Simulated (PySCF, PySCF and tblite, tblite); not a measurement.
**C6H9NO: conformers and averaged spectra**

Which conformers does C6H9NO (`N#C[C@@H]1CCCOC1`) populate, and what do their averaged NMR parameters look like?

Programs: PySCF 2.14.0 with density-fitted response routines of our own, and tblite 0.8.0. All values are computed, except where a source is named. Atoms count from 0 throughout.

## (1) The starting structure

17 atoms, charge 0, multiplicity 1; geometry from: MMFF94s geometry.

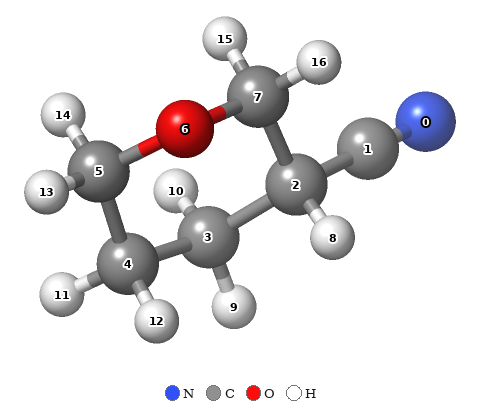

The starting geometry (nitrogen blue, carbon grey, oxygen red, hydrogen white), atoms numbered.

## (2) GFN2-xTB relaxation, conformer 1

What the job is given:

```
{"job": {"xc": "GFN2-xTB", "basis": "xTB", "kind": "relax"}, "charge": 0, "multiplicity": 1}
N      3.545500     0.515900    -0.448100
C      2.432300     0.454400    -0.093500
C      1.051500     0.357700     0.371200
C      0.475200    -1.036100     0.123900
C     -1.017400    -1.087700     0.458900
C     -1.761600     0.031700    -0.273100
O     -1.185000     1.303300     0.050600
C      0.188400     1.403400    -0.349300
H      1.001700     0.561000     1.447000
H      1.004600    -1.780500     0.751700
H      0.624800    -1.344100    -0.915300
H     -1.439800    -2.062600     0.179200
H     -1.150300    -0.960400     1.543800
H     -2.801400     0.047300     0.038700
H     -1.737800    -0.101600    -1.355200
H      0.237700     1.295300    -1.432600
H      0.524600     2.414900    -0.107700
```

Run with:

```console
> OMP_NUM_THREADS=1 python ens_run.py task.json out
```

This one command runs the whole study; its stages follow in the order run.

What it wrote:

```text
step      E/eV     max force
  0    -663.67804    3.262
  1    -663.49963    9.967
  2    -663.75720    0.767
  3    -663.76701    0.385
  4    -663.78863    0.572
  5    -663.79215    0.295
  6    -663.79483    0.127
  7    -663.79632    0.227
  8    -663.79775    0.192
  9    -663.79833    0.075
 10    -663.79876    0.084
 11    -663.79929    0.172
 12    -663.80000    0.203
 13    -663.80063    0.131
 14    -663.80106    0.052
 15    -663.80138    0.079
 16    -663.80167    0.097
 17    -663.80188    0.066
 18    -663.80203    0.030
 19    -663.80203    0.030
 20    -663.80209    0.025
 21    -663.80225    0.070
 22    -663.80220    0.166
 23    -663.80231    0.021
 24    -663.80235    0.018
 25    -663.80248    0.070
 26    -663.80254    0.059
 27    -663.80260    0.022
 28    -663.80265    0.026
 29    -663.80272    0.052
 30    -663.80279    0.050
 31    -663.80287    0.024
 32    -663.80294    0.022
 33    -663.80303    0.047
 34    -663.80311    0.050
 35    -663.80317    0.031
 36    -663.80321    0.016
 37    -663.80324    0.037
 38    -663.80328    0.041
 39    -663.80330    0.026
 40    -663.80332    0.011
 41    -663.80333    0.014
 42    -663.80334    0.019
 43    -663.80335    0.016
 44    -663.80336    0.008
 45    -663.80336    0.014
 46    -663.80337    0.014
 47    -663.80338    0.008
 48    -663.80338    0.004
```

The energy fell by 0.125 eV, and the atoms moved 0.05 Å (root mean square).

GFN2-xTB relaxation, conformer 2:

What the job is given:

```
{"job": {"xc": "GFN2-xTB", "basis": "xTB", "kind": "relax"}, "charge": 0, "multiplicity": 1}
N     -2.255000    -0.026400     2.286100
C     -1.781600     0.148500     1.237100
C     -1.188400     0.338600    -0.091900
C     -0.527700    -0.933300    -0.607900
C      0.829000    -1.180200     0.068400
C      1.686600     0.073100    -0.016000
O      1.016300     1.182400     0.578200
C     -0.199200     1.511400    -0.080900
H     -2.018200     0.591500    -0.771500
H     -0.376600    -0.853000    -1.678300
H     -1.176600    -1.814600    -0.445600
H      0.668800    -1.450300     1.114200
H      1.336300    -2.018000    -0.409400
H      1.956300     0.318600    -1.052100
H      2.622400    -0.073900     0.537500
H     -0.634400     2.383000     0.430500
H      0.035100     1.814700    -1.108300
```

What it wrote:

```text
step      E/eV     max force
  0    -663.66211    2.673
  1    -663.56526    7.571
  2    -663.72130    0.525
  3    -663.72796    0.267
  4    -663.74412    0.426
  5    -663.74795    0.278
  6    -663.75013    0.071
  7    -663.75100    0.118
  8    -663.75193    0.115
  9    -663.75254    0.074
 10    -663.75322    0.066
 11    -663.75399    0.110
 12    -663.75494    0.141
 13    -663.75593    0.107
 14    -663.75696    0.098
 15    -663.75810    0.131
 16    -663.75937    0.146
 17    -663.76061    0.123
 18    -663.76169    0.071
 19    -663.76264    0.096
 20    -663.76353    0.126
 21    -663.76431    0.090
 22    -663.76487    0.053
 23    -663.76525    0.054
 24    -663.76558    0.077
 25    -663.76592    0.064
 26    -663.76627    0.057
 27    -663.76662    0.048
 28    -663.76695    0.073
 29    -663.76722    0.076
 30    -663.76744    0.045
 31    -663.76760    0.030
 32    -663.76760    0.031
 33    -663.76767    0.023
 34    -663.76783    0.078
 35    -663.76779    0.158
 36    -663.76791    0.022
 37    -663.76795    0.019
 38    -663.76805    0.052
 39    -663.76809    0.034
 40    -663.76812    0.013
 41    -663.76815    0.029
 42    -663.76819    0.042
 43    -663.76823    0.039
 44    -663.76826    0.018
 45    -663.76831    0.030
 46    -663.76836    0.049
 47    -663.76841    0.044
 48    -663.76845    0.021
 49    -663.76848    0.017
 50    -663.76851    0.037
 51    -663.76854    0.040
 52    -663.76856    0.022
 53    -663.76858    0.011
 54    -663.76860    0.018
 55    -663.76861    0.020
 56    -663.76862    0.012
 57    -663.76863    0.009
 58    -663.76865    0.017
 59    -663.76866    0.024
 60    -663.76868    0.019
 61    -663.76869    0.008
 62    -663.76870    0.010
 63    -663.76870    0.013
 64    -663.76871    0.010
 65    -663.76871    0.004
```

Gain 0.107 eV; displacement 0.10 Å root mean square.

## (3) GFN2-xTB relaxation, conformer 3

What the job is given:

```
{"job": {"xc": "GFN2-xTB", "basis": "xTB", "kind": "relax"}, "charge": 0, "multiplicity": 1}
N      2.928800    -1.619200    -0.496600
C      2.102200    -0.954400    -0.002500
C      1.082400    -0.125700     0.640500
C     -0.244300    -0.889300     0.804500
C     -1.190800    -0.641300    -0.346900
C     -1.471700     0.854100    -0.525300
O     -0.437900     1.684400     0.025500
C      0.873400     1.155200    -0.187900
H      1.427800     0.156300     1.639900
H     -0.739300    -0.557800     1.738500
H     -0.071400    -1.974600     0.929400
H     -0.738500    -1.029500    -1.273400
H     -2.136900    -1.182600    -0.216800
H     -2.392400     1.121400    -0.012500
H     -1.600800     1.113900    -1.579200
H      1.004300     0.986300    -1.256500
H      1.598200     1.914800     0.109500
```

What it wrote:

```text
step      E/eV     max force
  0    -663.47421    3.272
  1    -663.31084    9.837
  2    -663.56318    0.796
  3    -663.57361    0.366
  4    -663.59090    0.585
  5    -663.59631    0.361
  6    -663.59888    0.099
  7    -663.60010    0.167
  8    -663.60156    0.216
  9    -663.60243    0.134
 10    -663.60300    0.062
 11    -663.60351    0.110
 12    -663.60423    0.180
 13    -663.60503    0.169
 14    -663.60579    0.091
 15    -663.60653    0.084
 16    -663.60743    0.160
 17    -663.60848    0.191
 18    -663.60941    0.127
 19    -663.61006    0.056
 20    -663.61057    0.094
 21    -663.61114    0.126
 22    -663.61175    0.098
 23    -663.61229    0.052
 24    -663.61269    0.045
 25    -663.61301    0.076
 26    -663.61330    0.067
 27    -663.61358    0.049
 28    -663.61388    0.047
 29    -663.61421    0.085
 30    -663.61455    0.088
 31    -663.61484    0.049
 32    -663.61508    0.033
 33    -663.61508    0.033
 34    -663.61519    0.050
 35    -663.61537    0.141
 36    -663.61554    0.024
 37    -663.61562    0.034
 38    -663.61580    0.056
 39    -663.61587    0.031
 40    -663.61593    0.018
 41    -663.61600    0.038
 42    -663.61609    0.057
 43    -663.61618    0.047
 44    -663.61626    0.019
 45    -663.61634    0.029
 46    -663.61644    0.053
 47    -663.61657    0.062
 48    -663.61669    0.048
 49    -663.61681    0.033
 50    -663.61695    0.048
 51    -663.61712    0.065
 52    -663.61731    0.055
 53    -663.61747    0.042
 54    -663.61761    0.030
 55    -663.61776    0.053
 56    -663.61792    0.055
 57    -663.61811    0.048
 58    -663.61832    0.046
 59    -663.61856    0.063
 60    -663.61887    0.088
 61    -663.61922    0.074
 62    -663.61956    0.048
 63    -663.61991    0.049
 64    -663.62028    0.087
 65    -663.62063    0.085
 66    -663.62089    0.047
 67    -663.62105    0.029
 68    -663.62116    0.038
 69    -663.62124    0.031
 70    -663.62130    0.018
 71    -663.62135    0.015
 72    -663.62140    0.023
 73    -663.62144    0.028
 74    -663.62147    0.010
 75    -663.62148    0.010
 76    -663.62149    0.014
 77    -663.62151    0.018
 78    -663.62152    0.011
 79    -663.62153    0.007
 80    -663.62153    0.006
 81    -663.62154    0.009
 82    -663.62155    0.011
 83    -663.62155    0.008
 84    -663.62156    0.009
 85    -663.62158    0.009
 86    -663.62159    0.011
 87    -663.62160    0.010
 88    -663.62161    0.008
 89    -663.62162    0.007
 90    -663.62162    0.008
 91    -663.62163    0.007
 92    -663.62164    0.005
 93    -663.62164    0.003
```

Relaxing gained 0.147 eV and moved the atoms by 0.17 Å on average (rms).

## (4) DFT optimisation, start 1: PBE0-D3(BJ)/def2-SVP

What the job is given:

```
{"job": {"kind": "geom", "xc": "PBE0", "basis": "def2-SVP", "d3": "d3bj", "grid": 1, "maxiter": 40}, "charge": 0, "multiplicity": 1}
N      3.488080     0.522898    -0.408608
C      2.405463     0.451882    -0.048044
C      1.033891     0.348969     0.380173
C      0.477532    -1.056732     0.101408
C     -1.002758    -1.081448     0.475600
C     -1.734392     0.041512    -0.261020
O     -1.177744     1.304451     0.033384
C      0.166329     1.389994    -0.357912
H      0.985883     0.554051     1.456630
H      1.033494    -1.802176     0.673226
H      0.595714    -1.286964    -0.961024
H     -1.446140    -2.042118     0.212841
H     -1.112453    -0.930874     1.551605
H     -2.779166     0.099512     0.049312
H     -1.693105    -0.139425    -1.346885
H      0.261458     1.233913    -1.444739
H      0.490916     2.404584    -0.115857
```

What it wrote:

```text
step      E/eV     max force
  0     -9886.78334   1.9076
  1     -9886.83040   0.1578
  2     -9886.83141   0.0108
```

Run time: 26 s. Hardware: 1 thread of Arm Neoverse V2, shared host; peak memory 0.63 GiB.

The energy fell by 0.048 eV, and the atoms moved 0.03 Å (root mean square).

## (5) DFT optimisation, start 2: PBE0-D3(BJ)/def2-SVP

What the job is given:

```
{"job": {"kind": "geom", "xc": "PBE0", "basis": "def2-SVP", "d3": "d3bj", "grid": 1, "maxiter": 40}, "charge": 0, "multiplicity": 1}
N     -2.039607    -0.102566     2.310798
C     -1.667393     0.097922     1.249012
C     -1.202013     0.335881    -0.097593
C     -0.527583    -0.927746    -0.656380
C      0.778872    -1.175283     0.095050
C      1.651573     0.078023     0.024087
O      0.993879     1.202269     0.566127
C     -0.191781     1.502774    -0.116877
H     -2.070404     0.608223    -0.709170
H     -0.320455    -0.773289    -1.718832
H     -1.195145    -1.786187    -0.558854
H      0.560462    -1.396750     1.141712
H      1.315092    -2.020639    -0.337284
H      1.928567     0.279000    -1.023998
H      2.561220    -0.042945     0.614786
H     -0.608956     2.383536     0.377052
H      0.026674     1.749806    -1.169548
```

What it wrote:

```text
step      E/eV     max force
  0     -9886.76747   1.9430
  1     -9886.81370   0.1760
  2     -9886.81472   0.0280
  3     -9886.81482   0.0052
```

It took 35 s on 1 thread of Arm Neoverse V2, shared host; peak memory 0.65 GiB.

The energy fell by 0.047 eV, and the atoms moved 0.04 Å (root mean square).

## (6) DFT optimisation, start 3: PBE0-D3(BJ)/def2-SVP

What the job is given:

```
{"job": {"kind": "geom", "xc": "PBE0", "basis": "def2-SVP", "d3": "d3bj", "grid": 1, "maxiter": 40}, "charge": 0, "multiplicity": 1}
N      2.628164    -1.645679    -0.776932
C      1.959357    -0.976653    -0.134524
C      1.090910    -0.133383     0.648178
C     -0.257545    -0.839531     0.888549
C     -1.125441    -0.687520    -0.356904
C     -1.424376     0.806370    -0.573018
O     -0.483839     1.640176     0.075402
C      0.833870     1.201528    -0.106538
H      1.579339     0.060327     1.608836
H     -0.756718    -0.367822     1.737180
H     -0.093100    -1.892503     1.121614
H     -0.591601    -1.100648    -1.215707
H     -2.058360    -1.239012    -0.244267
H     -2.387225     1.081719    -0.137430
H     -1.446196     1.038225    -1.648728
H      1.049986     1.072460    -1.178348
H      1.475778     1.993977     0.282729
```

What it wrote:

```text
step      E/eV     max force
  0     -9886.54890   1.9053
  1     -9886.59360   0.1668
  2     -9886.59448   0.3086
  3     -9886.59448   0.0371
  4     -9886.59483   0.0185
```

It took 44 s on 1 thread of Arm Neoverse V2, shared host; peak memory 0.64 GiB.

Gain 0.046 eV; displacement 0.08 Å root mean square.

## (7) Shieldings, conformer 1: PBE0/pcSseg-1

What the job is given:

```
{"job": {"xc": "PBE0", "basis": "pcSseg-1", "kind": "nmr", "pop": true}, "charge": 0, "multiplicity": 1}
N      3.526908     0.545117    -0.410606
C      2.428905     0.457547    -0.054428
C      1.035950     0.348836     0.360745
C      0.471880    -1.059298     0.117687
C     -1.012385    -1.083389     0.461370
C     -1.740495     0.046113    -0.248655
O     -1.165806     1.294726     0.051479
C      0.162865     1.392786    -0.358745
H      0.991396     0.571389     1.441415
H      1.033513    -1.801525     0.704705
H      0.617004    -1.316604    -0.945788
H     -1.456534    -2.052541     0.184188
H     -1.146137    -0.963491     1.549485
H     -2.793528     0.102165     0.062719
H     -1.722768    -0.124378    -1.345594
H      0.256011     1.244136    -1.454703
H      0.506223     2.410440    -0.125182
```

What it wrote:

```text
coarse grid: 14248 points
cycle   1  E = -363.3976556825  dE =  1.100e+00  |g| = 6.426e-01  |ddm| = 3.701e+00
cycle   2  E = -363.2055852219  dE =  1.921e-01  |g| = 1.172e+00  |ddm| = 1.631e+00
cycle   3  E = -363.4755674786  dE = -2.700e-01  |g| = 1.981e-01  |ddm| = 1.115e+00
cycle   4  E = -363.4828143312  dE = -7.247e-03  |g| = 8.282e-02  |ddm| = 1.816e-01
cycle   5  E = -363.4841431405  dE = -1.329e-03  |g| = 1.574e-02  |ddm| = 7.143e-02
cycle   6  E = -363.4841932567  dE = -5.012e-05  |g| = 4.877e-03  |ddm| = 1.705e-02
cycle   7  E = -363.4841983389  dE = -5.082e-06  |g| = 9.448e-04  |ddm| = 4.530e-03
final grid: 137800 points
cycle   8  E = -363.5437046777  dE = -4.409e-05  |g| = 1.177e-02  |ddm| = 3.513e-02
cycle   9  E = -363.5436786964  dE =  2.598e-05  |g| = 1.682e-02  |ddm| = 2.014e-02
cycle  10  E = -363.5437324521  dE = -5.376e-05  |g| = 1.324e-03  |ddm| = 1.237e-02
cycle  11  E = -363.5437327854  dE = -3.333e-07  |g| = 4.246e-04  |ddm| = 1.504e-03
cycle  12  E = -363.5437328118  dE = -2.630e-08  |g| = 2.264e-04  |ddm| = 4.173e-04
cycle  13  E = -363.5437328219  dE = -1.014e-08  |g| = 7.007e-05  |ddm| = 1.941e-04
cycle  14  E = -363.5437328230  dE = -1.065e-09  |g| = 9.433e-06  |ddm| = 6.745e-05
cycle  15  E = -363.5437328230  dE = -1.910e-11  |g| = 1.679e-06  |ddm| = 1.054e-05
converged SCF energy = -363.5437328230

GIAO shielding tensors (ppm)
atom      isotropic    diamagn.    paramagn.     s11        s22        s33       span
  0 N      -40.404     339.596    -379.999   -211.300   -204.061    294.150    505.450
  1 C       59.529     258.912    -199.383    -61.802    -54.406    294.793    356.595
  2 C      156.687     249.678     -92.991    144.334    153.893    171.833     27.499
  3 C      154.556     246.635     -92.079    147.811    155.783    160.073     12.262
  4 C      157.819     247.791     -89.972    149.352    159.146    164.958     15.606
  5 C      115.867     244.184    -128.316     91.723    102.197    153.682     61.958
  6 O      285.129     394.679    -109.550    226.889    299.957    328.542    101.653
  7 C      113.871     242.930    -129.059     89.103    100.767    151.745     62.642
  8 H       29.094      29.604      -0.511     25.288     28.342     33.651      8.363
  9 H       29.296      29.755      -0.459     24.619     27.845     35.423     10.805
 10 H       29.874      30.735      -0.861     26.485     28.766     34.371      7.886
 11 H       30.026      29.168       0.858     25.770     27.394     36.913     11.143
 12 H       29.803      29.810      -0.007     25.966     27.739     35.703      9.737
 13 H       27.449      27.824      -0.375     23.040     26.271     33.036      9.997
 14 H       28.140      29.177      -1.036     23.631     27.418     33.371      9.740
 15 H       28.131      29.376      -1.245     23.775     28.272     32.347      8.572
 16 H       27.272      28.116      -0.844     22.765     27.180     31.871      9.106
```

Run time: 25 s. Hardware: 1 thread of Arm Neoverse V2, shared host; peak memory 1.1 GiB.

In short: HOMO -7.85 eV, LUMO 0.75 eV; dipole 3.86 D.

The fields below are evaluated on a grid from the run's orbitals.

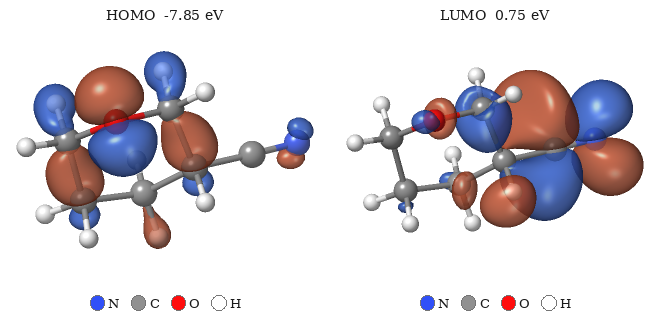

Frontier orbitals at PBE0/pcSseg-1; each surface holds 70 % of the orbital's density, blue and red mark the sign.

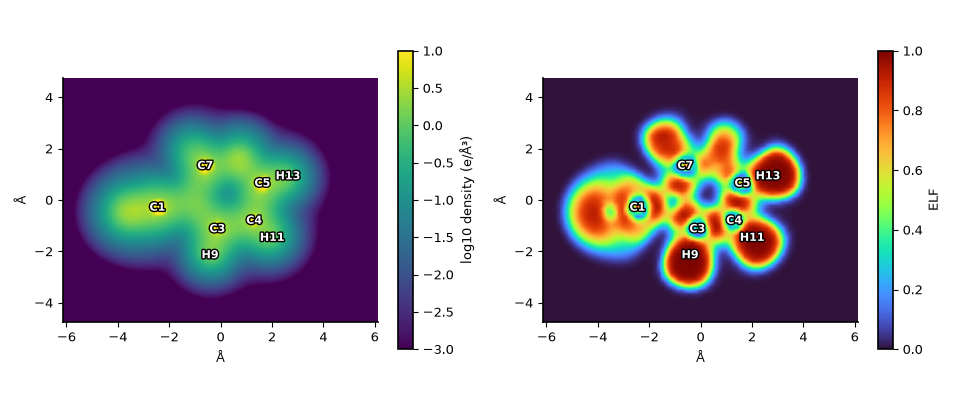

Density (left) and ELF (right) in a plane through or near 8 of the atoms.

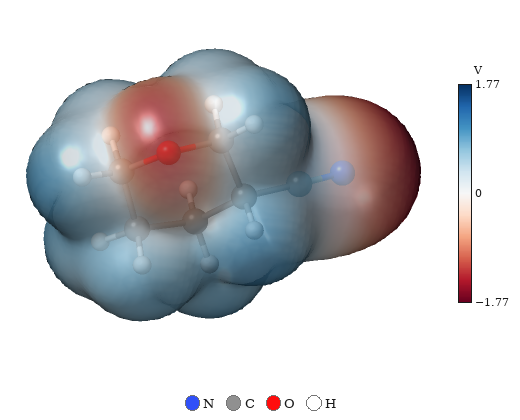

Electrostatic potential on the surface of density 0.002 e/bohr³; red is low, blue high. It runs from -1.77 V near N0 to 1.07 V near H8.

## (8) Single-point energy, conformer 1: PBE0/def2-TZVP

Changed since step 7:

```diff
@@ -1,2 +1,2 @@
-{"job": {"xc": "PBE0", "basis": "pcSseg-1", "kind": "nmr", "pop": true}, "charge": 0, "multiplicity": 1}
+{"job": {"xc": "PBE0", "basis": "def2-TZVP", "kind": "sp"}, "charge": 0, "multiplicity": 1}
 N      3.526908     0.545117    -0.410606
```

What it wrote:

```text
coarse grid: 14248 points
cycle   1  E = -363.6419555776  dE =  1.089e+00  |g| = 6.646e-01  |ddm| = 3.132e+00
cycle   2  E = -363.4356741604  dE =  2.063e-01  |g| = 1.218e+00  |ddm| = 2.461e+00
cycle   3  E = -363.7241584661  dE = -2.885e-01  |g| = 2.015e-01  |ddm| = 1.769e+00
cycle   4  E = -363.7312650419  dE = -7.107e-03  |g| = 9.440e-02  |ddm| = 2.157e-01
cycle   5  E = -363.7329862617  dE = -1.721e-03  |g| = 2.014e-02  |ddm| = 1.132e-01
cycle   6  E = -363.7330682200  dE = -8.196e-05  |g| = 5.167e-03  |ddm| = 2.627e-02
cycle   7  E = -363.7330737684  dE = -5.548e-06  |g| = 1.176e-03  |ddm| = 5.219e-03
final grid: 137800 points
cycle   8  E = -363.7190229396  dE = -9.604e-05  |g| = 1.164e-02  |ddm| = 1.213e-01
cycle   9  E = -363.7189979657  dE =  2.497e-05  |g| = 1.648e-02  |ddm| = 2.129e-02
cycle  10  E = -363.7190494091  dE = -5.144e-05  |g| = 1.502e-03  |ddm| = 1.165e-02
cycle  11  E = -363.7190498007  dE = -3.916e-07  |g| = 5.240e-04  |ddm| = 2.322e-03
cycle  12  E = -363.7190498446  dE = -4.394e-08  |g| = 2.546e-04  |ddm| = 6.959e-04
cycle  13  E = -363.7190498560  dE = -1.135e-08  |g| = 1.123e-04  |ddm| = 2.700e-04
cycle  14  E = -363.7190498587  dE = -2.715e-09  |g| = 1.137e-05  |ddm| = 1.269e-04
cycle  15  E = -363.7190498587  dE = -3.001e-11  |g| = 2.352e-06  |ddm| = 2.160e-05
converged SCF energy = -363.7190498587
```

Wall time 21 s (1 thread of Arm Neoverse V2, shared host); peak memory 1.1 GiB.

In short: HOMO -7.85 eV, LUMO 0.68 eV; dipole 3.96 D.

[end of part 1 of 3]
